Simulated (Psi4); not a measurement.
# Energy and gradient calculation of CSSe (charge +1)

CSSe, charge +1, multiplicity 2, computed with BHLYP/cc-pVTZ, UKS (Psi4 1.11).

The geometry is that of the parent species in another charge or spin state. The geometry comes from this level: PBE0-D4/def2-TZVP.

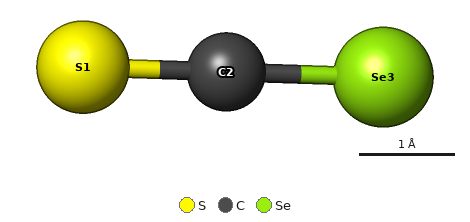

Figure 1. The structure (ball-and-stick view, seen at a tilt; atoms are numbered from 1 in the order of the input).

### Input file (job.py)
```python
import psi4

psi4.set_memory('1600 MB')
psi4.set_num_threads(1)
psi4.core.set_output_file('run.log', False)

with open('csse.xyz') as f:
    atoms = ''.join(f.readlines()[2:])
molecule = psi4.geometry('1 2\n' + atoms + 'symmetry c1')

options = {'reference': 'uks', 'puream': True, 'e_convergence': 1e-09, 'd_convergence': 1e-08, 'scf_type': 'pk', 'dft_radial_points': 99, 'dft_spherical_points': 590, 'maxiter': 100}
psi4.set_options(options)

e_tot, wfn = psi4.gradient('bhhlyp/cc-pVTZ', molecule=molecule, return_wfn=True)
print('gradient / Eh bohr^-1')
print(e_tot.np.round(6))
print(f'energy = {wfn.energy():.10f} Eh')
```

### File csse.xyz
```
3
CSSe
S      1.140390    -0.992250     0.505660
C      0.035180    -0.030610     0.015600
Se    -1.175570     1.022860    -0.521270
```

Run on 1 thread of Intel Xeon (Granite Rapids), 64 GiB of memory available, shared host.

Launch command:
```bash
python job.py
```

### The program's output
```
gradient() will perform analytic gradient computation.

   => Loading Basis Set <=

    Name: CC-PVTZ
    Role: ORBITAL
    Keyword: BASIS

         ---------------------------------------------------------
                                   SCF
                              UKS Reference
                        1 Threads,   1525 MiB Core
         ---------------------------------------------------------

  ==> Geometry <==

    Molecular point group: c1
    Full point group: C_inf_v

    Geometry (in Angstrom), charge = 1, multiplicity = 2:

       Center              X                  Y                   Z               Mass
    ------------   -----------------  -----------------  -----------------  -----------------
         S            0.000000022588     0.000007726473     2.237790161265    31.972071174400
         C            0.000000022588     0.000007726473     0.692992622006    12.000000000000
         SE          -0.000000012429    -0.000004251299    -0.999326496882    79.916521800000

  Running in c1 symmetry.

  Rotational constants: A = ************  B =      0.06862  C =      0.06862 [cm^-1]
  Rotational constants: A = ************  B =   2057.07488  C =   2057.07488 [MHz]
  Nuclear repulsion =  185.603346493235449

  Charge       = 1
  Multiplicity = 2
  Electrons    = 55
  Nalpha       = 28
  Nbeta        = 27

  ==> Algorithm <==

  SCF Algorithm Type is PK.
  DIIS enabled.
  MOM disabled.
  Fractional occupation disabled.
  Guess Type is SAD.
  Energy threshold   = 1.00e-09
  Density threshold  = 1.00e-08
  Integral threshold = 1.00e-12

  ==> Primary Basis <==

  Basis Set: CC-PVTZ
    Blend: CC-PVTZ
    Number of shells: 37
    Number of basis functions: 107
    Number of Cartesian functions: 123
    Spherical Harmonics?: true
    Max angular momentum: 3

  ==> DFT Potential <==

   => LibXC <=

    Version 7.1.2

   => Composite Functional: BHANDHLYP <=

    BHandHLYP Hyb-GGA Exchange-Correlation Functional

    Defined through Gaussian implementation.

    Deriv               =              1
    GGA                 =           TRUE
    Meta                =          FALSE

    Exchange Hybrid     =           TRUE
    MP2 Hybrid          =          FALSE

   => Exchange Functionals <=

    0.5000         Becke 88

   => Exact (HF) Exchange <=

    0.5000               HF

   => Correlation Functionals <=

    1.0000   Lee, Yang & Parr

   => LibXC Density Thresholds  <==

    XC_HYB_GGA_XC_BHANDHLYP:  1.00E-15

   => Molecular Quadrature <=

    Radial Scheme          =       TREUTLER
    Pruning Scheme         =           NONE
    Nuclear Scheme         =       TREUTLER

    Blocking Scheme        =         OCTREE
    BS radius alpha        =              1
    Pruning alpha          =              1
    Radial Points          =             99
    Spherical Points       =            590
    Total Points           =         162679
    Total Blocks           =           1293
    Max Points             =            256
    Max Functions          =            107
    Weights Tolerance      =       1.00E-15

  ==> Integral Setup <==

  Using in-core PK algorithm.
   Calculation information:
      Number of atoms:                   3
      Number of AO shells:              37
      Number of primitives:            205
      Number of atomic orbitals:       123
      Number of basis functions:       107

      Integral cutoff                 1.00e-12
      Number of threads:                 1

  Performing in-core PK
  Using 33391062 doubles for integral storage.
  We computed 245672 shell quartets total.
  Whereas there are 247456 unique shell quartets.

  ==> DiskJK: Disk-Based J/K Matrices <==

    J tasked:                  Yes
    K tasked:                  Yes
    wK tasked:                  No
    Memory [MiB]:             1000
    Schwarz Cutoff:          1E-12

  Cached 25.1% of DFT collocation blocks in 0.116 [GiB].

  Minimum eigenvalue in the overlap matrix is 1.0046181558E-03.
  Reciprocal condition number of the overlap matrix is 2.1862557040E-04.
    Using symmetric orthogonalization.

  ==> Pre-Iterations <==

  SCF Guess: Superposition of Atomic Densities via on-the-fly atomic UHF (no occupation information).

   -------------------------
    Irrep   Nso     Nmo
   -------------------------
     A        107     107
   -------------------------
    Total     107     107
   -------------------------

  ==> Iterations <==

                        Total Energy        Delta E     RMS |[F,P]|

   @UKS iter SAD: -2835.10567226669127   -2.83511e+03   0.00000e+00
   @UKS iter   1: -2837.03546074535325   -1.92979e+00   1.40431e-02 DIIS/ADIIS
   @UKS iter   2: -2836.78316412735830    2.52297e-01   1.34153e-02 DIIS/ADIIS
   @UKS iter   3: -2837.39435124708507   -6.11187e-01   3.69351e-03 DIIS/ADIIS
   @UKS iter   4: -2837.51369068511030   -1.19339e-01   7.69725e-04 DIIS/ADIIS
   @UKS iter   5: -2837.52097954957298   -7.28886e-03   1.90124e-04 DIIS/ADIIS
   @UKS iter   6: -2837.52229501024840   -1.31546e-03   1.04427e-04 DIIS/ADIIS
   @UKS iter   7: -2837.52266058370742   -3.65573e-04   9.99727e-05 DIIS
   @UKS iter   8: -2837.52275037209984   -8.97884e-05   2.00540e-05 DIIS
   @UKS iter   9: -2837.52276441564118   -1.40435e-05   9.56578e-06 DIIS
   @UKS iter  10: -2837.52276893524231   -4.51960e-06   3.88048e-06 DIIS
   @UKS iter  11: -2837.52276986410379   -9.28861e-07   1.91228e-06 DIIS
   @UKS iter  12: -2837.52277001483071   -1.50727e-07   4.98142e-07 DIIS
   @UKS iter  13: -2837.52277002674418   -1.19135e-08   2.11256e-07 DIIS
   @UKS iter  14: -2837.52277002828941   -1.54523e-09   9.93755e-08 DIIS
   @UKS iter  15: -2837.52277002889468   -6.05269e-10   5.45469e-08 DIIS
   @UKS iter  16: -2837.52277002917845   -2.83762e-10   1.71597e-08 DIIS
   @UKS iter  17: -2837.52277002920073   -2.22826e-11   1.00261e-08 DIIS
   @UKS iter  18: -2837.52277002920755   -6.82121e-12   4.86950e-09 DIIS
  Energy and wave function converged.

  ==> Post-Iterations <==

   Electrons on quadrature grid:
      Nalpha   =   27.9999999714 ; deviation = -2.863e-08
      Nbeta    =   26.9999999723 ; deviation = -2.765e-08
      Ntotal   =   54.9999999437 ; deviation = -5.628e-08

   @Spin Contamination Metric:   8.158527110E-02
   @S^2 Expected:                7.500000000E-01
   @S^2 Observed:                8.315852711E-01
   @S   Expected:                5.000000000E-01
   @S   Observed:                5.000000000E-01

    Orbital Energies [Eh]
    ---------------------

    Alpha Occupied:

       1A   -456.854840     2A    -90.385600     3A    -59.356717
       4A    -53.239534     5A    -53.236350     6A    -53.234942
       7A    -10.955500     8A     -8.647987     9A     -8.538851
      10A     -6.509756    11A     -6.502145    12A     -6.499141
      13A     -6.406181    14A     -6.399286    15A     -6.392508
      16A     -2.621067    17A     -2.619371    18A     -2.613076
      19A     -2.609503    20A     -2.609034    21A     -1.210887
      22A     -1.113823    23A     -0.829465    24A     -0.730376
      25A     -0.688880    26A     -0.674587    27A     -0.590021
      28A     -0.555701

    Alpha Virtual:

      29A     -0.278164    30A     -0.270287    31A     -0.153438
      32A     -0.064780    33A     -0.019742    34A      0.042990
      35A      0.054360    36A      0.055216    37A      0.087833
      38A      0.090574    39A      0.101505    40A      0.102307
      41A      0.102691    42A      0.155222    43A      0.156069
      44A      0.187115    45A      0.202719    46A      0.220342
      47A      0.224319    48A      0.293515    49A      0.399140
      50A      0.442838    51A      0.457943    52A      0.519642
      53A      0.547345    54A      0.552030    55A      0.555473
      56A      0.815088    57A      0.842742    58A      0.855734
      59A      1.080017    60A      1.080099    61A      1.130795
      62A      1.131604    63A      1.157433    64A      1.294441
      65A      1.314812    66A      1.339916    67A      1.340070
      68A      1.341683    69A      1.349905    70A      1.350016
      71A      1.360486    72A      1.430986    73A      1.444872
      74A      1.461831    75A      1.466702    76A      1.467439
      77A      1.488569    78A      1.595021    79A      1.595635
      80A      1.605240    81A      1.646437    82A      1.661020
      83A      1.734347    84A      1.753354    85A      1.771909
      86A      1.892602    87A      2.001810    88A      2.003899
      89A      2.201914    90A      2.359130    91A      2.373420
      92A      2.514578    93A      2.516195    94A      2.516197
      95A      2.830578    96A      2.830656    97A      2.842339
      98A      2.842364    99A      3.067259   100A      3.067739
     101A      3.263385   102A      3.518363   103A      3.524735
     104A      3.561143   105A      3.857169   106A      4.833157
     107A      7.981932

    Beta Occupied:

       1A   -456.852637     2A    -90.381259     3A    -59.355576
       4A    -53.235596     5A    -53.234274     6A    -53.234053
       7A    -10.961983     8A     -8.643660     9A     -8.534962
      10A     -6.499740    11A     -6.496299    12A     -6.493692
      13A     -6.397960    14A     -6.394269    15A     -6.390864
      16A     -2.616544    17A     -2.614883    18A     -2.608872
      19A     -2.608365    20A     -2.606922    21A     -1.203329
      22A     -1.080888    23A     -0.814133    24A     -0.719427
      25A     -0.675316    26A     -0.660861    27A     -0.541417

    Beta Virtual:

      28A     -0.391907    29A     -0.274020    30A     -0.254067
      31A     -0.147722    32A     -0.058815    33A     -0.016009
      34A      0.056404    35A      0.060302    36A      0.062128
      37A      0.089653    38A      0.104128    39A      0.108125
      40A      0.126176    41A      0.126585    42A      0.183087
      43A      0.183569    44A      0.204999    45A      0.207733
      46A      0.216290    47A      0.220862    48A      0.295872
      49A      0.403099    50A      0.459887    51A      0.461773
      52A      0.523001    53A      0.548021    54A      0.548025
      55A      0.557386    56A      0.818442    57A      0.852696
      58A      0.856177    59A      1.108077    60A      1.108114
      61A      1.148877    62A      1.148951    63A      1.159498
      64A      1.317247    65A      1.318435    66A      1.361999
      67A      1.362019    68A      1.362875    69A      1.363803
      70A      1.369558    71A      1.369747    72A      1.436707
      73A      1.462700    74A      1.464870    75A      1.491024
      76A      1.491073    77A      1.493565    78A      1.606549
      79A      1.608508    80A      1.609045    81A      1.658542
      82A      1.662230    83A      1.756354    84A      1.757607
      85A      1.776485    86A      1.896645    87A      1.988861
      88A      1.998949    89A      2.202222    90A      2.370507
      91A      2.374130    92A      2.500590    93A      2.500593
      94A      2.514193    95A      2.818539    96A      2.818687
      97A      2.826074    98A      2.826183    99A      3.053143
     100A      3.061466   101A      3.266659   102A      3.516196
     103A      3.522310   104A      3.556184   105A      3.859335
     106A      4.835469   107A      7.977863

    Final Occupation by Irrep:
              A
    DOCC [    27 ]
    SOCC [     1 ]
    NA   [    28 ]
    NB   [    27 ]

  @UKS Final Energy: -2837.52277002920755

   => Energetics <=

    Nuclear Repulsion Energy =            185.6033464932354491
    One-Electron Energy =               -4299.1003364282423718
    Two-Electron Energy =                1336.2109424378811582
    DFT Exchange-Correlation Energy =     -60.2367225320812167
    Empirical Dispersion Energy =           0.0000000000000000
    VV10 Nonlocal Energy =                  0.0000000000000000
    Total Energy =                      -2837.5227700292070949

  UHF NO Occupations:
  HONO-2 :   26  A 1.9986906
  HONO-1 :   27  A 1.9620857
  HONO-0 :   28  A 1.0000000
  LUNO+0 :   29  A 0.0379143
  LUNO+1 :   30  A 0.0013094
  LUNO+2 :   31  A 0.0009762
  LUNO+3 :   32  A 0.0008120

Computation Completed

Properties will be evaluated at   0.000000,   0.000000,   0.000000 [a0]

Properties computed using the SCF density matrix

 Multipole Moments:

 ------------------------------------------------------------------------------------
     Multipole            Electronic (a.u.)      Nuclear  (a.u.)        Total (a.u.)
 ------------------------------------------------------------------------------------

 L = 1.  Multiply by 2.5417464519 to convert [e a0] to [Debye]
 Dipole X            :         -0.0000004            0.0000001           -0.0000002
 Dipole Y            :         -0.0000460            0.0000481            0.0000021
 Dipole Z            :        -10.4455219           11.3109508            0.8654289
 Magnitude           :                                                    0.8654289

 ------------------------------------------------------------------------------------

	total time  =         42 seconds =       0.70 minutes

         ------------------------------------------------------------
                                   SCF GRAD
         ------------------------------------------------------------

  ==> Geometry <==

    Molecular point group: c1
    Full point group: C_inf_v

    Geometry (in Angstrom), charge = 1, multiplicity = 2:

       Center              X                  Y                   Z               Mass
    ------------   -----------------  -----------------  -----------------  -----------------
         S            0.000000022588     0.000007726473     2.237790161265    31.972071174400
         C            0.000000022588     0.000007726473     0.692992622006    12.000000000000
         SE          -0.000000012429    -0.000004251299    -0.999326496882    79.916521800000

  Nuclear repulsion =  185.603346493235449

  ==> Basis Set <==

  Basis Set: CC-PVTZ
    Blend: CC-PVTZ
    Number of shells: 37
    Number of basis functions: 107
    Number of Cartesian functions: 123
    Spherical Harmonics?: true
    Max angular momentum: 3

  ==> DirectJKGrad: Integral-Direct SCF Gradients <==

    Gradient:                    1
    J tasked:                  Yes
    K tasked:                  Yes
    wK tasked:                  No
    Integrals threads:           1
    Schwarz Cutoff:          1E-12

  ==> DFT Potential <==

   => LibXC <=

    Version 7.1.2

   => Composite Functional: BHANDHLYP <=

    BHandHLYP Hyb-GGA Exchange-Correlation Functional

    Defined through Gaussian implementation.

    Deriv               =              1
    GGA                 =           TRUE
    Meta                =          FALSE

    Exchange Hybrid     =           TRUE
    MP2 Hybrid          =          FALSE

   => Exchange Functionals <=

    0.5000         Becke 88

   => Exact (HF) Exchange <=

    0.5000               HF

   => Correlation Functionals <=

    1.0000   Lee, Yang & Parr

   => LibXC Density Thresholds  <==

    XC_HYB_GGA_XC_BHANDHLYP:  1.00E-15

   => Molecular Quadrature <=

    Radial Scheme          =       TREUTLER
    Pruning Scheme         =           NONE
    Nuclear Scheme         =       TREUTLER

    Blocking Scheme        =         OCTREE
    BS radius alpha        =              1
    Pruning alpha          =              1
    Radial Points          =             99
    Spherical Points       =            590
    Total Points           =         162679
    Total Blocks           =           1293
    Max Points             =            256
    Max Functions          =            107
    Weights Tolerance      =       1.00E-15

  -Total Gradient:
     Atom            X                  Y                   Z
    ------   -----------------  -----------------  -----------------
       1       -0.000000024296    -0.000000199787     0.019440525231
       2        0.000000046289     0.000000300694    -0.030884354858
       3       -0.000000021991    -0.000000100932     0.011444618485

	total time  =         95 seconds =       1.58 minutes
```

### Standard output
```
gradient / Eh bohr^-1
[[-0.       -0.        0.019441]
 [ 0.        0.       -0.030884]
 [-0.       -0.        0.011445]]
energy = -2837.5227700292 Eh
```

### Key numbers

- outcome: converged
- total energy: −2837.522770 hartree
- basis functions: 107
- largest force: 1.588 eV/Å
- ⟨S²⟩: 0.832
- wall time: 2.3 min
- peak memory: 1.4 GiB

⟨S²⟩ is 0.83 against 0.75 for a pure state: the solution is spin-contaminated.
